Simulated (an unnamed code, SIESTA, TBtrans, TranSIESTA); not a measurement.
# BN in line between two Au chains (relaxed at zero bias, lead layers held): electron transport

A study of how the conductance of BN in line between two Au chains (relaxed at zero bias, lead layers held) changes with the level of theory. The current runs along the third cell vector; the first and last atoms are layers of the leads.

Program: SIESTA 5.4.2, the unnamed code, TranSIESTA 5.4.2 and TBtrans 5.4.2. Level of theory: PBE, numerical atomic orbitals (DZP), PseudoDojo norm-conserving files converted to PSML; other levels are named step by step, in the first sound run; inputs show where later runs differ. Results are calculated unless marked as measured.

## Step 1: Set-up

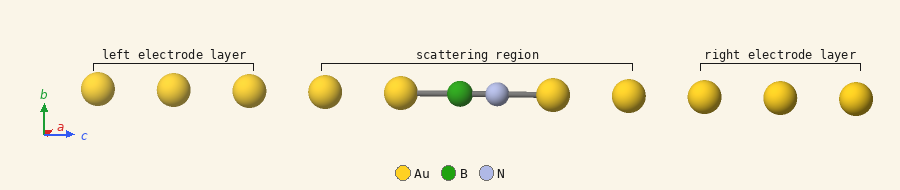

The cell as given, from the side, with the c axis across the page (gold yellow, boron green, nitrogen light blue).

The cell holds 12 atoms: 10 Au, 1 B and 1 N. Cell: a = 9.000 Å, b = 9.000 Å, c = 28.625 Å, α = 90.0°, β = 90.0°, γ = 90.0°. Regions: left electrode layer, 3 atoms (3 Au); scattering region, 6 atoms (4 Au, 1 B and 1 N); right electrode layer, 3 atoms (3 Au). Vacuum lies along a and b. The structure's axis is c.

## Step 2: Relaxing the channel

The cell was put together by a script, and a conductance hangs on how the channel binds, so the channel relaxes first, in a cell of fixed length. The input lists the atoms that are held; the electrode layers are among them, since they must match the electrode run.

File RELAX.fdf:

```
SystemLabel RELAX
NumberOfAtoms 12
NumberOfSpecies 3
%block ChemicalSpeciesLabel
  1 79 Au
  2 5 B
  3 7 N
%endblock ChemicalSpeciesLabel
LatticeConstant 1.0 Ang
%block LatticeVectors
  9.000000 0.000000 0.000000
  0.000000 9.000000 0.000000
  0.000000 0.000000 28.625000
%endblock LatticeVectors
AtomicCoordinatesFormat Ang
%block AtomicCoordinatesAndAtomicSpecies
  4.500000 4.500000 1.300000 1
  4.500000 4.500000 3.900000 1
  4.500000 4.500000 6.500000 1
  4.500000 4.500000 9.100000 1
  4.500000 4.500000 11.700000 1
  4.500000 4.500000 13.730000 2
  4.500000 4.500000 15.010000 3
  4.500000 4.500000 16.925000 1
  4.500000 4.500000 19.525000 1
  4.500000 4.500000 22.125000 1
  4.500000 4.500000 24.725000 1
  4.500000 4.500000 27.325000 1
%endblock AtomicCoordinatesAndAtomicSpecies
XC.Functional GGA
XC.Authors PBE
PAO.BasisSize DZP
PAO.EnergyShift 0.01 Ry
PAO.SplitNorm 0.15
Mesh.Cutoff 300 Ry
ElectronicTemperature 800 K
Spin non-polarized
MaxSCFIterations 100
SCF.MustConverge false
SCF.DM.Tolerance 0.0002
SCF.H.Tolerance 0.002 eV
SCF.Mixer.Method Pulay
SCF.Mixer.Weight 0.1
SCF.Mixer.History 10
WriteMullikenPop 1
%block kgrid.MonkhorstPack
  1 0 0 0.0
  0 1 0 0.0
  0 0 4 0.0
%endblock kgrid.MonkhorstPack
MD.TypeOfRun Broyden
MD.Steps 40
MD.MaxForceTol 0.05 eV/Ang
MD.MaxDispl 0.15 Ang
Geometry.Must.Converge false
WriteForces true
WriteMDXmol true
%block Geometry.Constraints
  atom [1 -- 3]
  atom [10 -- 12]
%endblock Geometry.Constraints
```

Launch:

```console
OMP_NUM_THREADS=1 mpirun -n 2 siesta RELAX.fdf > relax.out
```

The program printed:

```text
[set-up: chosen lines alone; mixer, timer, moment and ruler lines and repeats of a warning are left out throughout]
                           *  WELCOME TO SIESTA  *
reinit: Reading from file RELAX.fdf
reinit: System Label: RELAX
Semicore shell(s) with  8 electrons included in the valence for Au
%block PAO.Basis                 # Define Basis set
# WARNING: This information might be incomplete!
Au                    5                    # Species label, number of l-shells
 n=5   0   1                         # n, l, Nzeta
   2.437
   1.000
 n=6   0   2                         # n, l, Nzeta
   6.130      4.444
   1.000      1.000
 n=5   1   1                         # n, l, Nzeta
   2.867
   1.000
 n=6   1   1                         # n, l, Nzeta
   6.130
   1.000
 n=5   2   2                         # n, l, Nzeta
   4.668      3.122
   1.000      1.000
B                     2                    # Species label, number of l-shells
 n=2   0   2                         # n, l, Nzeta
   5.254      3.670
   1.000      1.000
 n=2   1   2 P   1                   # n, l, Nzeta, Polarization, NzetaPol
   6.393      4.475
   1.000      1.000
N                     2                    # Species label, number of l-shells
 n=2   0   2                         # n, l, Nzeta
   3.944      2.617
   1.000      1.000
 n=2   1   2 P   1                   # n, l, Nzeta, Polarization, NzetaPol
   4.781      3.167
   1.000      1.000
%endblock PAO.Basis
siesta: System type = chain
initatomlists: Number of atoms, orbitals, and projectors:     12   216   266
redata: Spin configuration                          = none
redata: Mesh Cutoff                                 =   300.0000 Ry
redata: Max. number of SCF Iter                     =      100
Total number of electrons:   198.000000
siesta: k-grid: Number of k-points = 3
  [ 1 -- 3 ]
  [ 10 -- 12 ]
                        Begin Broyden opt. move =      0
Attempting to read DM from file... Failed...
InitMesh: MESH = 96 x 96 x 300 = 2764800
InitMesh: Mesh cutoff (required, used) =   300.000   303.566 Ry
[...]
iscf     Eharris(eV)        E_KS(eV)     FreeEng(eV)     dDmax    Ef(eV) dHmax(eV)
   scf:    1   -40314.379303   -40539.653507   -40539.871408  2.882545 -1.378113 30.906575
   scf:    2   -40505.382489   -40575.000096   -40575.110127  0.875625 -2.553509 49.552748
   scf:    3   -40502.907532   -40596.921799   -40597.033861  0.799932 -3.124912 31.974326
   scf:    4   -40522.782714   -40602.422411   -40602.573012  0.563551 -3.682471 35.353537
   scf:    5   -40549.853479   -40622.714472   -40622.965161  0.845871 -4.541385 28.922056
   scf:    6   -40530.070039   -40581.386355   -40581.496506  0.340750 -4.282697 48.413454
   scf:    7   -40670.761359   -40637.746228   -40637.971240  0.725498 -4.925894 20.297574
   scf:    8   -40651.675492   -40647.570217   -40647.882802  0.178706 -5.182001  7.027766
   scf:    9   -40626.526631   -40639.518338   -40639.746716  0.183552 -5.113291 18.424923
   scf:   10   -40647.564461   -40648.819235   -40649.118424  0.287980 -5.364372  2.950574
   scf:   11   -40648.894422   -40648.859633   -40649.158782  0.006968 -5.361966  2.642128
   scf:   12   -40648.542658   -40648.730218   -40649.031125  0.013008 -5.361393  3.423289
[... 144 or more further cycles, with the geometry moves between them ...]
   scf:   12   -40649.160525   -40649.160577   -40649.471405  0.000389 -5.359675  0.001289
   scf:   13   -40649.160618   -40649.160598   -40649.471405  0.000093 -5.359684  0.001437
SCF Convergence by DM+H criterion
max |DM_out - DM_in|         :     0.0000928343
max |H_out - H_in|      (eV) :     0.0014372763
SCF cycle converged after 13 iterations
[...]
siesta: E_KS(eV) =           -40649.1606
[...]
Max    0.285449    constrained
[...]
Begin Broyden opt. move =     11
[...]
InitMesh: MESH = 96 x 96 x 300 = 2764800
InitMesh: Mesh cutoff (required, used) =   300.000   303.566 Ry
[...]
iscf     Eharris(eV)        E_KS(eV)     FreeEng(eV)     dDmax    Ef(eV) dHmax(eV)
   scf:    1   -40649.054066   -40649.156237   -40649.467685  0.013658 -5.356188  0.320327
   scf:    2   -40639.616040   -40646.025536   -40646.297075  0.166547 -5.297945  9.051156
   scf:    3   -40649.136052   -40649.157910   -40649.469555  0.163250 -5.357046  0.195479
   scf:    4   -40649.161427   -40649.161010   -40649.471818  0.005247 -5.356227  0.079938
   scf:    5   -40649.160166   -40649.160772   -40649.471945  0.001919 -5.356438  0.043148
   scf:    6   -40649.161178   -40649.160990   -40649.472021  0.001092 -5.356596  0.017535
   scf:    7   -40649.161275   -40649.161153   -40649.472035  0.001352 -5.356833  0.011352
   scf:    8   -40649.160960   -40649.161065   -40649.472039  0.000527 -5.356865  0.007792
   scf:    9   -40649.161136   -40649.161102   -40649.472042  0.000281 -5.356930  0.001580
   scf:   10   -40649.161100   -40649.161101   -40649.472042  0.000153 -5.356980  0.001197
SCF Convergence by DM+H criterion
max |DM_out - DM_in|         :     0.0001526261
max |H_out - H_in|      (eV) :     0.0011968999
SCF cycle converged after 10 iterations
[...]
siesta: E_KS(eV) =           -40649.1611
[...]
Max    0.040002    constrained
[...]
outcoor: Relaxed atomic coordinates (Ang):
[...]
siesta: Final energy (eV):
siesta:  Band Struct. =   -6609.750038
siesta:       Kinetic =   11871.861565
siesta:       Hartree =   28982.420466
siesta:         Edftu =       0.000000
siesta:       Eso     =       0.000000
siesta:    Ext. field =       0.000000
siesta:         Exch. =   -6785.932506
siesta:         Corr. =    -410.343798
siesta:     Bulk bias =       0.000000
siesta:   Exch.-corr. =   -7196.276303
siesta:  Ion-electron =  -71241.211635
siesta:       Ion-ion =   -3065.955193
siesta:       Ekinion =       0.000000
siesta: D3 dispersion =       0.000000
siesta:         Total =  -40649.161101
siesta:         Fermi =      -5.356980
siesta: Atomic forces (eV/Ang):
siesta:      1    0.000000    0.000000   -0.077726
siesta:      2   -0.000000   -0.000000   -0.009694
siesta:      3   -0.000000    0.000000   -0.038957
siesta:      4    0.000000    0.000000    0.002757
siesta:      5   -0.000000    0.000000   -0.019164
siesta:      6    0.000000    0.000000    0.040002
siesta:      7   -0.000000   -0.000000   -0.030170
siesta:      8    0.000000   -0.000000    0.027264
siesta:      9    0.000000    0.000000    0.024517
siesta:     10   -0.000000   -0.000000    0.148397
siesta:     11   -0.000000   -0.000000   -0.164891
siesta:     12    0.000000    0.000000    0.113711
siesta: ----------------------------------------
siesta:    Tot    0.000001    0.000001    0.016046
[...]
WARNING: BASIS_ENTHALPY and BASIS_HARRIS_ENTHALPY files are deprecated. They will be removed in future releases.
[...]
Mulliken Atomic Populations:
Atom #   charge [q] valence [e]  Species
     1     0.015449   18.984551  Au
     2    -0.026700   19.026700  Au
     3     0.034471   18.965529  Au
     4    -0.007968   19.007968  Au
     5     0.308686   18.691314  Au
     6    -0.651356    3.651356  B
     7     0.094781    4.905219  N
     8     0.257096   18.742904  Au
     9    -0.059995   19.059995  Au
    10     0.051665   18.948335  Au
    11    -0.012756   19.012756  Au
    12    -0.003373   19.003373  Au
--------------------
 Total     0.000000
[...]
Job completed
Job completed
```

Wall time 3 min (2 MPI ranks of Arm Neoverse V2, shared host); peak memory 0.75 GiB.

Relaxation path:

| step | energy less that of the first step (eV) |
| --- | --- |
| 1 | 0.0000 |
| 2 | 0.0119 |
| 3 | -0.0799 |
| 4 | -0.0836 |
| 5 | -0.0844 |
| 6 | -0.0847 |
| 7 | -0.0848 |
| 8 | -0.0737 |
| 9 | -0.0720 |
| 10 | -0.0838 |
| 11 | -0.0848 |

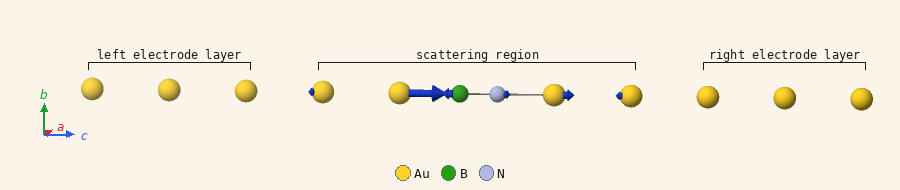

Displacements in the relaxation, exaggerated; the longest in the cell stands for 0.06 Å.

The atoms that moved most (Å):

| atom | dx | dy | dz | length |
| --- | --- | --- | --- | --- |
| Au5 | 0.000 | 0.000 | 0.064 | 0.064 |
| Au8 | 0.000 | 0.000 | 0.019 | 0.019 |
| B6 | 0.000 | 0.000 | -0.018 | 0.018 |
| Au9 | 0.000 | 0.000 | -0.010 | 0.010 |
| N7 | 0.000 | 0.000 | 0.010 | 0.010 |
| Au4 | 0.000 | 0.000 | -0.009 | 0.009 |

Numbers from this step:

```
free energy                            : -40649.4720 eV
Fermi energy                           : -5.357 eV
orbitals                               : 216
largest force component on a free atom : 0.04000 eV/Å
geometry steps                         : 12
```

The path lists 11 of the run's 12 geometries; the energy of the last one is missing from the table. From the first geometry to the last the energy changes by -0.0853 eV.

(Continued in part 2 of 5.)

[Logs are printed without paths, hosts, clocks, repeated set-up lines and the standing remarks that a program may print on its own settings, such as how far it seeks lower states.]

[Hosts, paths, dates, database ids (printed as entryN), source tags and the programs' standing remarks are cut or masked in the printed files.]

[The hand estimate by Mott's formula is printed only where it lies within 25 % of the full integral.]
